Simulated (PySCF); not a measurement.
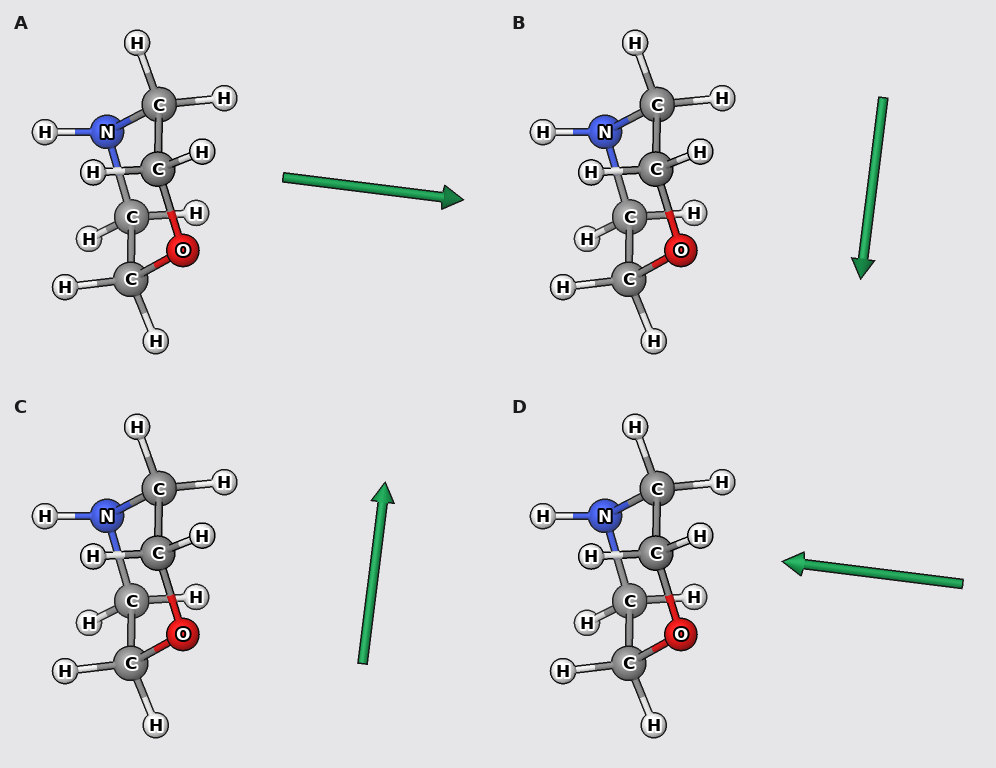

The same molecule four times, each with an arrow. Computed geometry: GFN2-xTB optimisation. No frequency run is at hand to confirm it as a minimum. Level of theory: PBE0/def2-SVPD, gas phase (PySCF 2.14.0).

### Which arrow points along the dipole moment, from the negative to the positive end?

D. The dipole moment is 1.19 D.

The TDDFT PBE0/def2-SVPD run behind this (15 atoms in its input) took 22 s of wall time on one thread (processor not recorded).
